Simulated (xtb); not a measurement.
Property calculation, with input and output: InSi₂H₇

InSi₂H₇, computed with GFN1-xTB (xtb 6.7.1).

The geometry comes from this level: PBE0-D4/def2-TZVP.

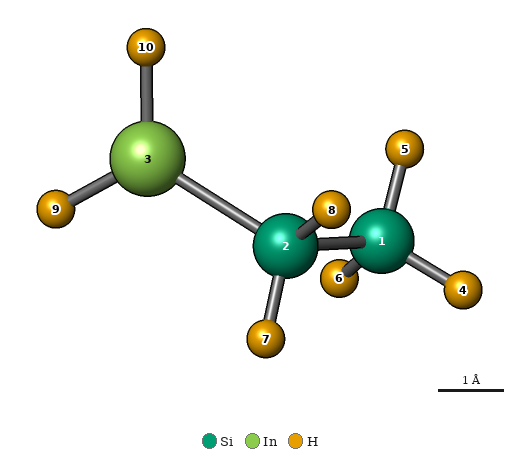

Fig. 1: The structure as given in the input (ball-and-stick view, seen at a tilt; atoms are numbered from 1 in the order of the input). Sticks mark near contacts. Bond lengths as drawn: H–In 1.73 Å, H–Si 1.49 Å, In–Si 2.57 Å and Si–Si 2.34 Å.

## The input (geo.gen)
```
10 C
 Si In H
   1  1     -1.45090000      0.73230000     -0.82160000
   2  1      0.02310000     -0.98270000     -0.22240000
   3  2      1.88480000     -0.06270000      1.29310000
   4  3     -2.54110000      0.24870000     -1.71150000
   5  3     -0.70770000      1.81210000     -1.52750000
   6  3     -2.06570000      1.32050000      0.40050000
   7  3     -0.76130000     -2.05690000      0.45180000
   8  3      0.58870000     -1.55790000     -1.47730000
   9  3      1.76140000     -0.16090000      3.01390000
  10  3      3.26880000      0.70750000      0.60110000
```

## File xtb.inp
```
$scc
   broydamp=0.1
$end
```

Hardware: 1 thread of Arm Neoverse V1, 24 GiB of memory available, shared host.

Launch command:
```bash
xtb --gfn 1 --acc 10 --iterations 500 --input xtb.inp --lmo --parallel 1 -- geo.gen > out.txt 2> xtb.err
```

## Log
```
* xtb version 6.7.1
   ID    Z sym.   atoms
    1   14 Si     1, 2
    2   49 In     3
    3    1 H      4-10

           -------------------------------------------------
          |                Calculation Setup                |
           -------------------------------------------------

          program call               : xtb --gfn 1 --acc 10 --iterations 500 --input xtb.inp --lmo --parallel 1 -- geo.gen
          coordinate file            : geo.gen
          omp threads                :                     1

           -------------------------------------------------
          |                 G F N 1 - x T B                 |
           -------------------------------------------------

      * Hamiltonian:
        H0-scaling (s, p, d)           1.850000    2.250000    2.000000
        zeta-weighting                 0.000000
      * Dispersion:
        s8                             2.400000
        a1                             0.630000
        a2                             5.000000
        s9                             0.000000
      * Repulsion:
        kExp                           1.500000
        rExp                           1.000000
      * Coulomb:
        alpha                          2.000000
        third order                    atomic
        anisotropic                    false
      * Halogen bond correction:
        rad-scale                      1.300000
        damping                        0.440000

          ...................................................
          :                      SETUP                      :
          :.................................................:
          :  # basis functions                  44          :
          :  # atomic orbitals                  41          :
          :  # shells                           23          :
          :  # electrons                        18          :
          :  # halogen bonds                     0          :
          :  max. iterations                   500          :
          :  Hamiltonian                  GFN1-xTB          :
          :  restarted?                      false          :
          :  GBSA solvation                  false          :
          :  PC potential                    false          :
          :  electronic temp.          300.0000000     K    :
          :  accuracy                   10.0000000          :
          :  -> integral cutoff          0.2000000E+02      :
          :  -> integral neglect         0.1000000E-06      :
          :  -> SCF convergence          0.1000000E-04 Eh   :
          :  -> wf. convergence          0.2000000E-03 e    :
          :  Broyden damping             0.1000000          :
          :  net charge                          0          :
          :  unpaired electrons                  0          :
          ...................................................

 iter      E             dE          RMSdq      gap      omega  full diag
   1     -9.0012648 -0.900126E+01  0.419E+00    4.16       0.0  T
   2     -9.0105920 -0.932717E-02  0.371E+00    4.04       1.0  T
   3     -9.0187475 -0.815555E-02  0.116E+00    3.08       1.0  T
   4     -9.0173477  0.139985E-02  0.121E+00    3.05       1.0  T
   5     -9.0295923 -0.122446E-01  0.147E-01    3.49       1.0  T
   6     -9.0295188  0.734724E-04  0.113E-01    3.54       1.0  T
   7     -9.0296604 -0.141628E-03  0.335E-02    3.51       1.0  T
   8     -9.0296625 -0.203642E-05  0.295E-02    3.51       1.1  T
   9     -9.0296662 -0.371631E-05  0.156E-02    3.50       2.0  T
  10     -9.0296674 -0.120871E-05  0.417E-03    3.50       7.6  T
  11     -9.0296675 -0.707265E-07  0.250E-03    3.50      12.6  T
  12     -9.0296675 -0.315727E-07  0.562E-04    3.50      56.3  T
  13     -9.0296675 -0.137313E-08  0.246E-04    3.50     128.6  T

   *** convergence criteria satisfied after 13 iterations ***

         #    Occupation            Energy/Eh            Energy/eV
      -------------------------------------------------------------
         1        2.0000           -0.6838616             -18.6088
       ...           ...                  ...                  ...
         3        2.0000           -0.5990757             -16.3017
         4        2.0000           -0.4816780             -13.1071
         5        2.0000           -0.4762949             -12.9606
         6        2.0000           -0.4752580             -12.9324
         7        2.0000           -0.4377421             -11.9116
         8        2.0000           -0.4269455             -11.6178
         9        2.0000           -0.3862362             -10.5100 (HOMO)
        10                         -0.2576403              -7.0107 (LUMO)
        11                         -0.2533991              -6.8953
        12                         -0.2225734              -6.0565
        13                         -0.2141796              -5.8281
        14                         -0.2039780              -5.5505
       ...                                ...                  ...
        41                          1.5229281              41.4410
      -------------------------------------------------------------
                  HL-Gap            0.1285959 Eh            3.4993 eV
             Fermi-level           -0.3219382 Eh           -8.7604 eV

 localization/xTB-IFF output generation
 averaging CT terms over            1  occ. levels
 averaging CT terms over            2  virt. levels
 dipole moment (au) with gauge at origin
     X       Y       Z
   0.1921  -0.0121   0.1418  total (Debye):    0.608
cpu  time for init local
 initialization of trafo matrix to unity

 converged in      9 iterations, threshold :   0.69355540D-06
 lmo centers(Z=2) and atoms on file <lmocent.coord>
 LMO Fii/eV  ncent    charge center   contributions...
    1 sigma -14.15   2.05  -1.15315  -3.47420   0.60516    7  H :  0.54    2  Si:  0.45
    2 sigma -14.15   2.05   0.89843  -2.71499  -2.32664    8  H :  0.54    2  Si:  0.45
    3 sigma -14.06   2.02  -1.59156   3.01414  -2.61999    5  H :  0.54    1  Si:  0.45
    4 sigma -14.06   2.02  -3.66148   2.26547   0.31863    6  H :  0.54    1  Si:  0.45
    5 sigma -14.05   2.02  -4.37774   0.63438  -2.89428    4  H :  0.54    1  Si:  0.46
    6 sigma -14.02   2.09   3.36126  -0.26267   4.80419    9  H :  0.53    3  In:  0.44
    7 sigma -14.01   2.09   5.45062   0.93944   1.46304   10  H :  0.53    3  In:  0.44
    8 sigma -13.84   2.21   1.83297  -0.95378   1.04985    2  Si:  0.50    3  In:  0.45
    9 sigma -13.16   1.97  -1.34080  -0.26998  -0.98646    1  Si:  0.50    2  Si:  0.50
 files:
 coordprot.0/xtbscreen.xyz/xtblmoinfo/lmocent.coord
 with protonation site input, xtbdock and
 LMO center info written

 SCC (total)                   0 d,  0 h,  0 min,  0.014 sec
 SCC setup                      ...        0 min,  0.000 sec (  0.604%)
 Dispersion                     ...        0 min,  0.000 sec (  0.252%)
 classical contributions        ...        0 min,  0.000 sec (  0.062%)
 integral evaluation            ...        0 min,  0.002 sec ( 14.786%)
 iterations                     ...        0 min,  0.005 sec ( 32.039%)
 molecular gradient             ...        0 min,  0.004 sec ( 25.387%)
 printout                       ...        0 min,  0.004 sec ( 26.639%)

         :::::::::::::::::::::::::::::::::::::::::::::::::::::
         ::                     SUMMARY                     ::
         :::::::::::::::::::::::::::::::::::::::::::::::::::::
         :: total energy              -8.969561626626 Eh    ::
         :: gradient norm              0.026896527248 Eh/a0 ::
         :: HOMO-LUMO gap              3.499271212779 eV    ::
         ::.................................................::
         :: SCC energy                -9.029667493067 Eh    ::
         :: -> electrostatic           0.011912687453 Eh    ::
         :: repulsion energy           0.063397081394 Eh    ::
         :: dispersion energy         -0.003291214952 Eh    ::
         :: halogen bond corr.         0.000000000000 Eh    ::
         :: add. restraining           0.000000000000 Eh    ::
         :: total charge              -0.000000000000 e     ::
         :::::::::::::::::::::::::::::::::::::::::::::::::::::

           -------------------------------------------------
          |                Property Printout                |
           -------------------------------------------------

    * Orbital Energies and Occupations

         #    Occupation            Energy/Eh            Energy/eV
      -------------------------------------------------------------
         1        2.0000           -0.6838616             -18.6088
         2        2.0000           -0.6448633             -17.5476
         3        2.0000           -0.5990757             -16.3017
         4        2.0000           -0.4816780             -13.1071
         5        2.0000           -0.4762949             -12.9606
         6        2.0000           -0.4752580             -12.9324
         7        2.0000           -0.4377421             -11.9116
         8        2.0000           -0.4269455             -11.6178
         9        2.0000           -0.3862362             -10.5100 (HOMO)
        10                         -0.2576403              -7.0107 (LUMO)
        11                         -0.2533991              -6.8953
        12                         -0.2225734              -6.0565
        13                         -0.2141796              -5.8281
        14                         -0.2039780              -5.5505
        15                         -0.1739516              -4.7335
        16                         -0.1521689              -4.1407
        17                         -0.1367574              -3.7214
        18                         -0.1229772              -3.3464
        19                         -0.1213492              -3.3021
        20                         -0.0972560              -2.6465
       ...                                ...                  ...
        41                          1.5229281              41.4410
      -------------------------------------------------------------
                  HL-Gap            0.1285959 Eh            3.4993 eV
             Fermi-level           -0.3219382 Eh           -8.7604 eV

  Mulliken/CM5 charges         n(s)   n(p)   n(d)
     1      0.15767 -0.08257   1.351  2.050  0.441
     2      0.06634 -0.13608   1.367  2.174  0.393
     3      0.34519  0.30073   1.541  1.100  0.014
     4     -0.06517  0.01487   1.065  0.000  0.000
     5     -0.06797  0.01211   1.068  0.000  0.000
     6     -0.06841  0.01161   1.068  0.000  0.000
     7     -0.06432  0.01597   1.064  0.000  0.000
     8     -0.06442  0.01579   1.064  0.000  0.000
     9     -0.11923 -0.07599   1.119  0.000  0.000
    10     -0.11967 -0.07646   1.120  0.000  0.000

Wiberg/Mayer (AO) data.
largest (>0.10) Wiberg bond orders for each atom

 ---------------------------------------------------------------------------
     #   Z sym  total        # sym  WBO       # sym  WBO       # sym  WBO
 ---------------------------------------------------------------------------
     1  14      3.984 --     2      1.088     6      0.912     5      0.912
                             4      0.912
     2  14      4.019 --     1      1.088     7      0.893     8      0.893
                             3      0.745    10      0.126     9      0.126
     3  49      2.313 --    10      0.752     9      0.751     2      0.745
     4   1      0.988 --     1      0.912
     5   1      0.991 --     1      0.912
     6   1      0.991 --     1      0.912
     7   1      0.989 --     2      0.893
     8   1      0.989 --     2      0.893
     9   1      0.989 --     3      0.751     2      0.126
    10   1      0.989 --     3      0.752     2      0.126
 ---------------------------------------------------------------------------

Topologies differ in total number of bonds
Writing topology from bond orders to xtbtopo.mol

 dipole moment from electron density (au)
     X       Y       Z
   0.1921  -0.0121   0.1418  total (Debye):    0.608

           -------------------------------------------------
          | TOTAL ENERGY               -8.969561626626 Eh   |
          | GRADIENT NORM               0.026896527248 Eh/α |
          | HOMO-LUMO GAP               3.499271212779 eV   |
           -------------------------------------------------

------------------------------------------------------------------------
------------------------------------------------------------------------
 total:
 *  cpu-time:     0 d,  0 h,  0 min,  0.021 sec
 * ratio c/w:     1.000 speedup
 SCF:
 *  cpu-time:     0 d,  0 h,  0 min,  0.014 sec
 * ratio c/w:     1.000 speedup
```

## File xtblmoinfo
```
10
14       -2.7418036342        1.3838464411       -1.5525989840  0.1576505131E+00
14        0.0436526735       -1.8570338627       -0.4202750901  0.6630239230E-01
49        3.5617557997       -0.1184858280        2.4436048517  0.3452022982E+00
 1       -4.8019830553        0.4699748872       -3.2342662623 -0.6516073779E-01
 1       -1.3373591784        3.4243727104       -2.8865566554 -0.6796859094E-01
 1       -3.9036072556        2.4953833476        0.7568353129 -0.6840568458E-01
 1       -1.4386484987       -3.8869776657        0.8537782631 -0.6431313662E-01
 1        1.1124817696       -2.9440043295       -2.7916924039 -0.6441707995E-01
 1        3.3285635959       -0.3040569335        5.6954455670 -0.1192253124E+00
 1        6.1771367562        1.3369812332        1.1359143735 -0.1196646613E+00
    9    0.23909491   -0.25551970   -0.38623617   -9.02966749
 1       -1.1531453133       -3.4742019176        0.6051603556
 1        0.8984274268       -2.7149908543       -2.3266379833
 1       -1.5915590525        3.0141413212       -2.6199908257
 1       -3.6614840031        2.2654707432        0.3186275065
 1       -4.3777356148        0.6343811750       -2.8942775726
 1        3.3612587452       -0.2626710534        4.8041868210
 1        5.4506177902        0.9394362569        1.4630417824
 1        1.8329713345       -0.9537749887        1.0498455763
 1       -1.3407951593       -0.2699840069       -0.9864593148
  0.183509  0.389671  0.185105  0.024217  0.007595  0.007372  0.004078  0.004275  0.098936  0.095242
  0.379440  0.443739  0.083713  0.013580  0.013293  0.012683  0.016640  0.017519  0.010610  0.008784
```

## Standard error
```
normal termination of xtb
```

## Summary

- outcome: converged
- electrons treated: 18
- total energy: −8.969562 hartree
- dispersion energy: −0.003291 hartree
- basis functions: 44
- HOMO: −10.51 eV
- LUMO: −7.01 eV
- dipole moment: 0.61 D
- peak memory: 0.075 GiB

## Remarks

Settings noted for this run: method = gfn1-xtb; task = lmo; x = {"accuracy": 10, "max_iter": 500, "broyden_damping": 0.1}; partner = base. These settings are looser than, or depart from, a standard set-up, so the numbers are not reference values for this system.
